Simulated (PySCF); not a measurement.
## CH₅F₂PSi: geometry relaxation

- system: CH₅F₂PSi
- method: PBE0-D3(BJ)/def2-SVP geometry optimisation, gas phase (PySCF 2.14.0)

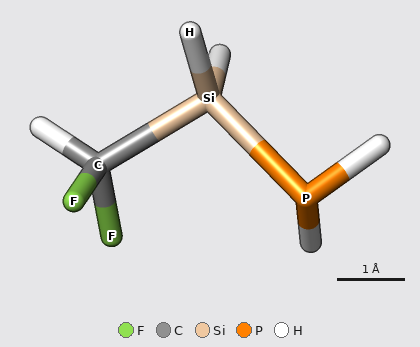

Fig. 1: The starting structure (stick view, seen on its broad side). Bond lengths as drawn: C–F 1.36 to 1.38 Å, C–H 1.10 Å, C–Si 1.97 Å, H–P 1.36 to 1.39 Å, H–Si 1.46 to 1.47 Å and P–Si 2.20 Å.

### Input
```
{"job": {"xc": "PBE0", "basis": "def2-SVP", "d3": "d3bj", "grid": 1, "shake": 0.01, "kind": "geom"}, "charge": 0, "multiplicity": 1}
F     -1.007290    -1.572720    -0.863250
C     -1.388180    -0.476040    -0.109430
F     -1.668290    -0.961670     1.126010
Si     0.108340     0.806350    -0.028240
P      1.792620    -0.366800     0.767190
H     -2.334560    -0.089170    -0.514260
H      0.163800     1.357950    -1.380360
H     -0.345500     1.834530     0.918470
H      1.975250    -1.119570    -0.348310
H      2.754260     0.566200     0.411140
```

The first line tells a small driver script what to run in PySCF; the rest is the geometry in Å.

Launched with:
```bash
OMP_NUM_THREADS=1 python <driver script> task.json out
```

### The program's output
```
step   0  E = -870.75791194  max force = 0.037064
step   1  E = -870.76355602  max force = 0.005973
step   2  E = -870.76432367  max force = 0.002161
step   3  E = -870.76456100  max force = 0.001550
step   4  E = -870.76460806  max force = 0.000748
step   5  E = -870.76461649  max force = 0.000266
optimisation converged
```

### Trajectory as extended XYZ (Å, eV, eV/Å), 6 frames, from step=0 to step=5
```
10
Properties=species:S:1:pos:R:3:forces:R:3 step=0 energy=-23694.52967
F    -1.0073   -1.5727   -0.8632   -0.1639   0.7153   0.1081
C    -1.3882   -0.4760   -0.1094    0.7262  -0.6839   0.0842
F    -1.6683   -0.9617    1.1260    0.0527   0.1890   0.1770
Si    0.1083    0.8064   -0.0282   -1.4708  -0.8093  -0.0756
P     1.7926   -0.3668    0.7672   -0.2394   0.0389   1.9059
H    -2.3346   -0.0892   -0.5143   -0.0558   0.1314  -0.2791
H     0.1638    1.3579   -1.3804    0.2636   0.3018  -0.5659
H    -0.3455    1.8345    0.9185    0.0574   0.3753   0.2912
H     1.9752   -1.1196   -0.3483    0.1211  -0.9323  -1.4466
H     2.7543    0.5662    0.4111    0.7088   0.6738  -0.1993
10
Properties=species:S:1:pos:R:3:forces:R:3 step=1 energy=-23694.68325
F    -0.6807   -1.5589   -0.9439   -0.1353  -0.1040   0.0624
C    -1.2969   -0.6390   -0.1455   -0.0105   0.2597  -0.1087
F    -1.5334   -1.2013    1.0643    0.0281  -0.0537  -0.0550
Si   -0.0669    0.8405    0.0150    0.0704  -0.1338  -0.0468
P     1.7472   -0.2031    0.8553    0.3009  -0.0656  -0.2368
H    -2.2722   -0.3936   -0.6076    0.0080  -0.0528   0.0245
H     0.0893    1.4298   -1.3495    0.0036   0.0166   0.0206
H    -0.5732    1.8756    0.9591   -0.0513  -0.0082   0.0234
H     1.9386   -0.9794   -0.3504   -0.0535   0.2351   0.3071
H     2.6966    0.8092    0.4799   -0.1604  -0.0934   0.0092
10
Properties=species:S:1:pos:R:3:forces:R:3 step=2 energy=-23694.70414
F    -0.7481   -1.5888   -0.9542   -0.0091  -0.0009  -0.0122
C    -1.3147   -0.6396   -0.1543    0.0110   0.0155  -0.1050
F    -1.5561   -1.2041    1.0529    0.0142   0.0135   0.0817
Si   -0.0506    0.8135    0.0109    0.0018  -0.1111   0.0155
P     1.7844   -0.1900    0.8643    0.0470  -0.0141  -0.0163
H    -2.2898   -0.3744   -0.6035   -0.0003   0.0601   0.0078
H     0.1108    1.4180   -1.3456    0.0124   0.0025   0.0029
H    -0.5650    1.8419    0.9603   -0.0419  -0.0093   0.0006
H     1.9915   -0.9470   -0.3319    0.0047   0.0269   0.0432
H     2.6861    0.8502    0.4777   -0.0398   0.0169  -0.0181
10
Properties=species:S:1:pos:R:3:forces:R:3 step=3 energy=-23694.71060
F    -0.7903   -1.6043   -0.9681   -0.0374   0.0265   0.0206
C    -1.3247   -0.6420   -0.1619    0.0495  -0.0277  -0.0701
F    -1.5686   -1.1984    1.0502   -0.0100  -0.0090   0.0269
Si   -0.0414    0.7851    0.0098    0.0029  -0.0185   0.0345
P     1.8096   -0.1820    0.8727   -0.0475   0.0281   0.0797
H    -2.2950   -0.3432   -0.6011   -0.0050   0.0119   0.0104
H     0.1285    1.4006   -1.3405    0.0158  -0.0004  -0.0049
H    -0.5737    1.8051    0.9600   -0.0125  -0.0007  -0.0088
H     2.0405   -0.9312   -0.3167    0.0230  -0.0505  -0.0744
H     2.6633    0.8900    0.4723    0.0213   0.0400  -0.0138
10
Properties=species:S:1:pos:R:3:forces:R:3 step=4 energy=-23694.71188
F    -0.8146   -1.6121   -0.9763   -0.0139   0.0242   0.0145
C    -1.3297   -0.6443   -0.1663    0.0208  -0.0358  -0.0384
F    -1.5779   -1.1996    1.0466    0.0001  -0.0056   0.0112
Si   -0.0371    0.7726    0.0103   -0.0040   0.0026   0.0161
P     1.8203   -0.1759    0.8784   -0.0210   0.0142   0.0310
H    -2.2980   -0.3300   -0.5995   -0.0032   0.0129   0.0060
H     0.1416    1.3920   -1.3374    0.0064  -0.0057  -0.0026
H    -0.5788    1.7902    0.9579   -0.0017   0.0020  -0.0070
H     2.0671   -0.9250   -0.3112    0.0078  -0.0177  -0.0309
H     2.6553    0.9117    0.4742    0.0088   0.0089   0.0002
10
Properties=species:S:1:pos:R:3:forces:R:3 step=5 energy=-23694.71211
F    -0.8221   -1.6126   -0.9820   -0.0054   0.0105   0.0022
C    -1.3309   -0.6455   -0.1691    0.0096  -0.0137  -0.0119
F    -1.5791   -1.2025    1.0436    0.0008  -0.0043  -0.0001
Si   -0.0361    0.7690    0.0104   -0.0025   0.0074   0.0057
P     1.8216   -0.1741    0.8826   -0.0030  -0.0013   0.0010
H    -2.2986   -0.3243   -0.5987   -0.0022   0.0034   0.0052
H     0.1472    1.3877   -1.3371    0.0028  -0.0053  -0.0020
H    -0.5815    1.7870    0.9553   -0.0006   0.0035  -0.0043
H     2.0745   -0.9224   -0.3084    0.0002   0.0017  -0.0001
H     2.6534    0.9174    0.4799    0.0003  -0.0019   0.0043
```

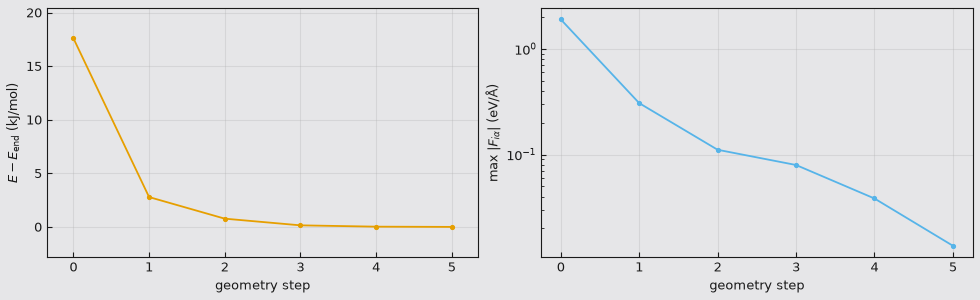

Fig. 2: Progress of the relaxation, step by step (steps are counted from 0).

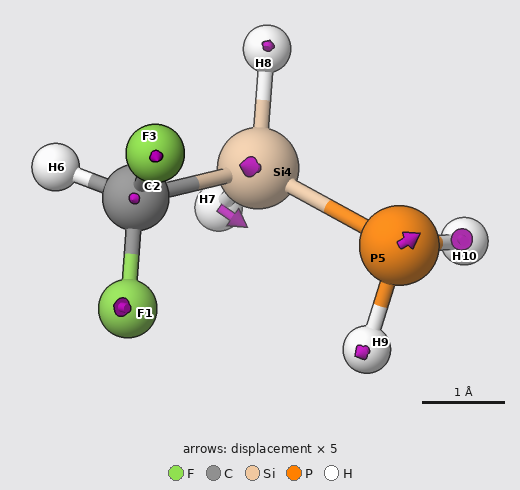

Fig. 3: The starting structure with the displacements as pink arrows, magnified 5 times (ball-and-stick view, seen at a tilt). The two geometries are laid on each other by the best rigid fit. The energy falls by 17.6 kJ/mol in 5 geometry steps. The largest force component goes from 1.9 to 0.014 eV/Å. H7 moves most after the best rigid fit: 0.089 Å. By element the largest moves are H 0.089 Å, Si 0.072 Å, P 0.065 Å, F 0.063 Å, C 0.024 Å. Distances before and after: P5–H9 1.358 → 1.429 Å, Si4–P5 2.201 → 2.259 Å, C2–Si4 1.972 → 1.926 Å, P5–H10 1.386 → 1.430 Å. Among the angles that change: P5–Si4–H7 120.4° → 114.9°, C2–Si4–H7 103.7° → 107.6°, Si4–P5–H9 95.8° → 92.4°. (Atoms are counted from 1 in the order of the input.)

### Summary

```tsv
quantity	value
outcome	converged
total energy	−870.764616 hartree
dipole moment	2.17 D
point group	C1
hardware	1 CPU thread, shared host
wall time	17 s
peak memory	0.43 GiB
```

Hardware: one thread of Intel Xeon 6975P-C. The machine was shared with other jobs.
